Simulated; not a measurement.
# C2H2O: atomisation energy, by script

The task is an atomisation energy, for C2H2O. SMILES: [CH]C=O.

Computed with an electronic-structure code, driven from Python. Level of theory: CAM-B3LYP/aug-cc-pVDZ.

## (1) Starting point

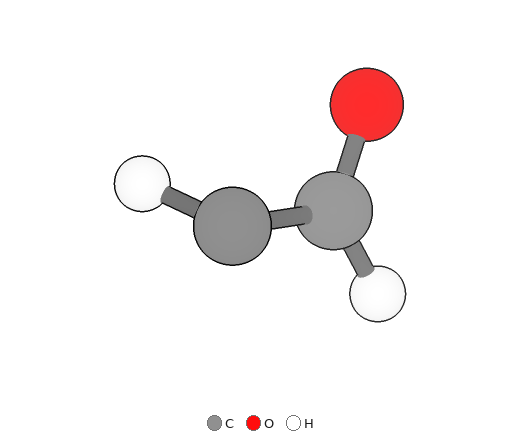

The starting structure, viewed from a chosen angle; carbon grey, oxygen red, hydrogen white.

The script holds or builds the structure itself.

## (2) The code

run_tae.py

```python
"""Energy to split C2H2O into its atoms."""

from collections import Counter

import dft as az

BASIS_SET = "aug-cc-pVDZ"
FUNCTIONAL = "cam_b3lyp"


def single_point(molecule, charge=0, unpaired=0):
    calc = (
        molecule.calculation()
        .basis(gaussian=BASIS_SET)
        .functional(FUNCTIONAL)
    )
    if charge:
        calc = calc.charge(charge)
    if unpaired:
        calc = calc.spin("collinear", total=unpaired)
    return calc.run(threads=1, pin="off").report["free_energy_ev"]

GEOMETRY = """
C     1.02610    0.01110    0.31040
C    -0.45700    0.06020    0.17370
O    -1.06300   -0.89940   -0.27340
H     1.49290   -0.12090   -0.68810
H    -0.99890    0.94900    0.47750
"""

molecule = az.Crystal.molecule()
for line in GEOMETRY.strip().splitlines():
    symbol, *xyz = line.split()
    molecule = molecule.atom(symbol, [float(v) for v in xyz])

# unpaired electrons of the ground-state atoms
unpaired = {"C": 2, "O": 2, "H": 1}
counts = Counter(site.symbol for site in molecule.cartesian_sites)
atom_energy = {s: single_point(az.Crystal.molecule().atom(s, (0, 0, 0)), 0, unpaired[s]) for s in counts}
whole = single_point(molecule, 0, 2)
for s, e in atom_energy.items():
    print(f"{s:2s} x{counts[s]}  {e:14.5f} eV")
print(f"C2H2O: {whole:.5f} eV")
split = sum(counts[s] * e for s, e in atom_energy.items()) - whole
print(f"atomisation energy (no zero-point term): {96.485332 * split:.1f} kJ/mol, {split / sum(counts.values()):.3f} eV an atom")
```

## (3) The input behind the calls

The package turns the script's settings into the engine's input (first run):

```yaml
crystal:
  periodic: [false, false, false]
  atoms:
    - { symbol: C, position_ang: [0.0, 0.0, 0.0] }
basis:
  gaussian:
    orbitals: aug-cc-pVDZ
hamiltonian:
  xc: cam_b3lyp
magnetization:
  spin_polarized: true
  initial_magnetization: 2.0
```

## (4) Running it

The run is started by

```
$ python run_tae.py
```

Log:

```text
C  x2     -1029.45098 eV
O  x1     -2042.32378 eV
H  x2       -13.55985 eV
C2H2O: -4147.50010 eV
atomisation energy (no zero-point term): 1848.1 kJ/mol, 3.831 eV an atom
```

It took 4.4 s on 1 thread of Arm Neoverse V1, shared host; peak memory 0.24 GiB.

## (5) Inputs of later runs

The engine's inputs for the other runs:

Run 2, against run 1:

```diff
@@ -4 +4 @@
-    - { symbol: C, position_ang: [0.0, 0.0, 0.0] }
+    - { symbol: O, position_ang: [0.0, 0.0, 0.0] }
```

Run 3, against run 1:

```diff
@@ -4 +4 @@
-    - { symbol: C, position_ang: [0.0, 0.0, 0.0] }
+    - { symbol: H, position_ang: [0.0, 0.0, 0.0] }
@@ -12 +12 @@
-  initial_magnetization: 2.0
+  initial_magnetization: 1.0
```

Run 4, against run 1:

```diff
@@ -4 +4,5 @@
-    - { symbol: C, position_ang: [0.0, 0.0, 0.0] }
+    - { symbol: C, position_ang: [1.0261, 0.0111, 0.3104] }
+    - { symbol: C, position_ang: [-0.457, 0.0602, 0.1737] }
+    - { symbol: O, position_ang: [-1.063, -0.8994, -0.2734] }
+    - { symbol: H, position_ang: [1.4929, -0.1209, -0.6881] }
+    - { symbol: H, position_ang: [-0.9989, 0.949, 0.4775] }
```

## (6) The engine's runs

From the records of these 4 runs:

| run | system | unpaired or total moment | energy (eV) | <S²> | SCF cycles | CPU time (s) |
| --- | --- | --- | --- | --- | --- | --- |
| 1 | C | 2 | -1029.4510 | 2.00 | 13 | 0.22 |
| 2 | O | 2 | -2042.3238 | 2.00 | 12 | 0.19 |
| 3 | H | 1 | -13.5598 | 0.75 | 10 | 0.1 |
| 4 | C2H2O | 2 | -4147.5001 | 2.02 | 23 | 3.4 |

Totals carry meaning only in balanced differences at one level of theory.

## (7) What came out

```
                         quantity          value
atomisation energy, no zero point  1848.1 kJ/mol
                    runs compared              4
```

Zero-point motion and spin-orbit terms of the atoms are left out, and both would lower it. 1848.1 kJ/mol from the electronic energies, without the zero-point term. Reading the output:
- The geometry is a force-field or estimated start, not a minimum of this method, and the basis set is short of its limit. All parts are taken at fixed geometry, without zero-point energy.
- The species is open-shell (spin multiplicity 3).
